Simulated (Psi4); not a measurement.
# AlH3Cl− (SMILES [H][Al-]([H])([H])[Cl]): B3LYP/aug-cc-pVDZ

Aim: the vertical singlet–triplet gap of AlH3Cl− at B3LYP/aug-cc-pVDZ, from 2 runs. 

The calculation is run with Psi4 1.11.

6 further runs of the same task are left out: 4 that didn't finish, 2 set aside as unsound or not needed.

## (1) Starting point

The species is AlH3Cl− (5 atoms), meant as a singlet with charge -1. SMILES: `[H][Al-]([H])([H])[Cl]`. Geometry: a GFN2-xTB relaxation, a rough one for these elements and not checked as a minimum.

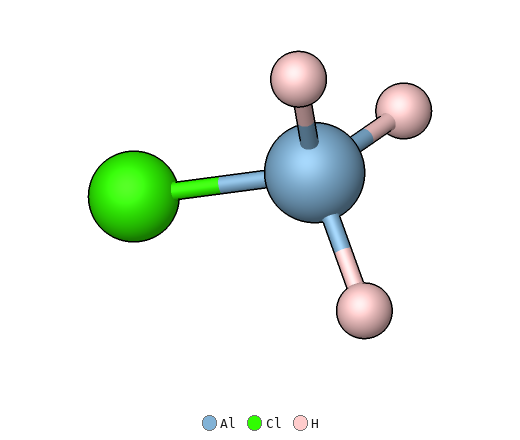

Viewed from a chosen angle; aluminium light blue, chlorine green, hydrogen pink.

## (2) Energy and gradient at B3LYP/aug-cc-pVDZ

File job.json:

```json
{
  "schema_name": "qcschema_input",
  "schema_version": 1,
  "molecule": {
    "schema_name": "qcschema_molecule",
    "schema_version": 2,
    "symbols": ["Al", "Cl", "H", "H", "H"],
    "geometry": [-0.00462983, 0.00079368, -0.25362014, 0.02617271, -0.03469537, 3.70728361, 2.8952494, 0.022072, -1.16594212, -1.46527474, 2.52163164, -1.11576989, -1.45151753, -2.50980196, -1.17193255],
    "molecular_charge": -1,
    "molecular_multiplicity": 1,
    "fix_symmetry": "c1"
  },
  "driver": "gradient",
  "model": {
    "method": "b3lyp",
    "basis": "aug-cc-pVDZ"
  },
  "keywords": {
    "puream": true,
    "e_convergence": 1e-09,
    "d_convergence": 1e-08,
    "scf_type": "pk",
    "dft_radial_points": 99,
    "dft_spherical_points": 590
  }
}
```

Run with:

```console
$ psi4 --qcschema job.json -n 1 --memory 1600MB
```

stdout:

```text
[...]
  Running in c1 symmetry.
[...]
  Nuclear repulsion =   78.229455211211572
[...]
  Multiplicity = 1
[...]
  Nalpha       = 17
  Nbeta        = 17
[...]
    Number of basis functions: 81
[...]
   @RKS iter   1:  -704.46409124951469   -3.63564e-01   4.54415e-03 ADIIS/DIIS
[...]
   @RKS iter   9:  -704.58287304280088   -8.75389e-12   7.07051e-09 DIIS
[...]
    Orbital Energies [Eh]
    ---------------------
    Doubly Occupied:
       1A   -101.324828     2A    -55.839373     3A     -9.246327
       4A     -7.004276     5A     -7.001063     6A     -7.001059
       7A     -3.922632     8A     -2.477971     9A     -2.474212
      10A     -2.474206    11A     -0.613766    12A     -0.240468
      13A     -0.149379    14A     -0.147573    15A     -0.147555
      16A     -0.084230    17A     -0.083903
[...]
  @RKS Final Energy:  -704.58287304280088
   => Energetics <=
    Nuclear Repulsion Energy =             78.2294552112115724
    One-Electron Energy =               -1137.4599041849971854
    Two-Electron Energy =                 393.5592333497142477
    DFT Exchange-Correlation Energy =     -38.9116574187296607
    Empirical Dispersion Energy =           0.0000000000000000
    VV10 Nonlocal Energy =                  0.0000000000000000
    Total Energy =                       -704.5828730428008839
[...]
 Multipole Moments:
 ------------------------------------------------------------------------------------
     Multipole            Electronic (a.u.)      Nuclear  (a.u.)        Total (a.u.)
 ------------------------------------------------------------------------------------
 L = 1.  Multiply by 2.5417464519 to convert [e a0] to [Debye]
 Dipole X            :          0.0311871           -0.0271630            0.0040241
 Dipole Y            :         -0.0555075            0.0423776           -0.0131299
 Dipole Z            :          5.5191814           -4.3269246            1.1922568
 Magnitude           :                                                    1.1923359
[...]
  -Total Gradient:
     Atom            X                  Y                   Z
    ------   -----------------  -----------------  -----------------
       1       -0.000029400653    -0.000395204429     0.039817353727
       2       -0.000263134464     0.000547236323    -0.050123341460
       3       -0.005747416774     0.000007346894     0.003528411599
       4        0.003103962585    -0.005122667225     0.003416538192
       5        0.002936137994     0.004962686268     0.003364857250
[...]
```

The result, in JSON:

```text
{
 "driver": "gradient",
 "model": {
  "method": "b3lyp",
  "basis": "aug-cc-pVDZ"
 },
 "success": true,
 "return_result": [-2.9400652658864896e-05, -0.0003952044292186198, 0.039817353726598004, -0.00026313446426428375, 0.0005472363227934328, -0.050123341459770085, -0.0057474167742977145, 7.346894217942512e-06, 0.0035284115994955734, 0.0031039625852202282, -0.005122667225004568, 0.0034165381918559237, 0.0029361379936909265, 0.004962686268162125, 0.0033648572498548024],
 "properties": {
  "calcinfo_nbasis": 81,
  "calcinfo_nmo": 81,
  "calcinfo_nalpha": 17,
  "calcinfo_nbeta": 17,
  "calcinfo_natom": 5,
  "nuclear_repulsion_energy": 78.22945521121157,
  "return_energy": -704.5828730428009,
  "return_gradient": [-2.9400652658864896e-05, -0.0003952044292186198, 0.039817353726598004, -0.00026313446426428375, 0.0005472363227934328, -0.050123341459770085, -0.0057474167742977145, 7.346894217942512e-06, 0.0035284115994955734, 0.0031039625852202282, -0.005122667225004568, 0.0034165381918559237, 0.0029361379936909265, 0.004962686268162125, 0.0033648572498548024],
  "scf_one_electron_energy": -1137.4599041849972,
  "scf_two_electron_energy": 393.55923334971425,
  "scf_xc_energy": -38.91165741872966,
  "scf_dipole_moment": [0.004024128384163883, -0.013129854432657684, 1.192256800151834],
  "scf_total_energy": -704.5828730428009,
  "scf_total_gradient": [-2.9400652658864896e-05, -0.0003952044292186198, 0.039817353726598004, -0.00026313446426428375, 0.0005472363227934328, -0.050123341459770085, -0.0057474167742977145, 7.346894217942512e-06, 0.0035284115994955734, 0.0031039625852202282, -0.005122667225004568, 0.0034165381918559237, 0.0029361379936909265, 0.004962686268162125, 0.0033648572498548024],
  "scf_iterations": 9
 }
}
```

Wall time 24 s (1 thread of Intel Xeon 6975P-C (Granite Rapids), shared host); peak memory 1 GiB.

## (3) The triplet

File alclh3.py:

```python
import psi4

psi4.set_memory(1600000000)
psi4.set_num_threads(1)
psi4.set_output_file('psi4.out', False)

mol = psi4.geometry("""
-1 3
Al    -0.002450     0.000420    -0.134210
Cl     0.013850    -0.018360     1.961810
H      1.532100     0.011680    -0.616990
H     -0.775390     1.334390    -0.590440
H     -0.768110    -1.328130    -0.620160
symmetry c1
no_reorient
no_com
""")

options = {'reference': 'uks', 'puream': True, 'e_convergence': 1e-09, 'd_convergence': 1e-08, 'scf_type': 'pk', 'dft_radial_points': 99, 'dft_spherical_points': 590, 'maxiter': 200}
psi4.set_options(options)

e, wfn = psi4.gradient("b3lyp/aug-cc-pVDZ", molecule=mol, return_wfn=True)
psi4.oeprop(wfn, "MAYER_INDICES", "WIBERG_LOWDIN_INDICES", "LOWDIN_CHARGES")
print('gradient / Eh bohr^-1')
print(e.np.round(6))
print(f'energy = {wfn.energy():.10f} Eh')
```

Run with:

```console
$ python alclh3.py
```

psi4.out:

```text
[...]
  Running in c1 symmetry.
[...]
  Nuclear repulsion =   78.229455153542773
[...]
  Multiplicity = 3
[...]
  Nalpha       = 18
  Nbeta        = 16
[...]
    Number of basis functions: 81
[...]
   @UKS iter   1:  -704.20451129459627   -1.03984e-01   4.49044e-03 DIIS/ADIIS
[...]
   @UKS iter  25:  -704.39841769689144   -1.61435e-11   8.66214e-09 DIIS
[...]
   @S^2 Observed:                2.008578944E+00
[...]
    Orbital Energies [Eh]
    ---------------------
    Alpha Occupied:
       1A   -101.434925     2A    -55.960564     3A     -9.354987
       4A     -7.114125     5A     -7.111593     6A     -7.107917
       7A     -4.043060     8A     -2.597806     9A     -2.597082
      10A     -2.593287    11A     -0.718742    12A     -0.365263
      13A     -0.279818    14A     -0.253920    15A     -0.244647
      16A     -0.222161    17A     -0.191461    18A      0.049343
    Alpha Virtual:
      19A      0.079732    20A      0.081528    21A      0.083339
      22A      0.128955    23A      0.131044    24A      0.140963
      25A      0.142888    26A      0.154204    27A      0.156844
[...]
  @UKS Final Energy:  -704.39841769689144
   => Energetics <=
    Nuclear Repulsion Energy =             78.2294551535427729
    One-Electron Energy =               -1133.7150717983165578
    Two-Electron Energy =                 389.8280276185215598
    DFT Exchange-Correlation Energy =     -38.7408286706393383
    Empirical Dispersion Energy =           0.0000000000000000
    VV10 Nonlocal Energy =                  0.0000000000000000
    Total Energy =                       -704.3984176968914426
[...]
 Multipole Moments:
 ------------------------------------------------------------------------------------
     Multipole            Electronic (a.u.)      Nuclear  (a.u.)        Total (a.u.)
 ------------------------------------------------------------------------------------
 L = 1.  Multiply by 2.5417464519 to convert [e a0] to [Debye]
 Dipole X            :         -0.0365706            0.3632054            0.3266348
 Dipole Y            :          0.5384159           -0.5456017           -0.0071858
 Dipole Z            :        -54.5896345           56.2731149            1.6834804
 Magnitude           :                                                    1.7148901
[...]
  -Total Gradient:
     Atom            X                  Y                   Z
    ------   -----------------  -----------------  -----------------
       1        0.032803593076     0.000994104662     0.020237382263
       2       -0.003836696840     0.000201174322    -0.033449107868
       3       -0.014910337540    -0.000373705828     0.007116811901
       4       -0.006929879404    -0.009130385323     0.002989373448
       5       -0.007123949968     0.008309893833     0.002986403116
[...]
```

The script printed:

```text
gradient / Eh bohr^-1
[[ 0.032804  0.000994  0.020237]
 [-0.003837  0.000201 -0.033449]
 [-0.01491  -0.000374  0.007117]
 [-0.00693  -0.00913   0.002989]
 [-0.007124  0.00831   0.002986]]
energy = -704.3984176969 Eh
```

Run time: 44 s. Hardware: 1 thread of Intel Xeon 6975P-C (Granite Rapids), shared host; peak memory 1 GiB.

## (4) Results

At B3LYP/aug-cc-pVDZ:

| quantity | value |
| --- | --- |
| singlet: total energy | -704.58287 Eh |
| singlet: HOMO energy | -2.28 eV |
| singlet: LUMO energy | 3.00 eV |
| singlet: HOMO–LUMO gap (to an unbound level, set by the basis) | 5.28 eV |
| singlet: largest force on an atom | 2.578 eV/Å |
| triplet: total energy | -704.39842 Eh |
| triplet: HOMO energy (highest over α and β) | 1.34 eV |
| triplet: ⟨S²⟩ | 2.009 |
| triplet: largest force on an atom | 1.983 eV/Å |
| vertical energy of the triplet above the singlet | 5.019 eV |

At this shape the triplet lies 5.02 eV (116 kcal/mol) above the singlet. For an anion a state so high probably lies above electron detachment. The largest force (singlet) is 2.58 eV/Å: the shape isn't a stationary point for this species at this level. The HOMO (triplet) lies at positive energy, 1.34 eV; only total energies tell whether the electron is bound.
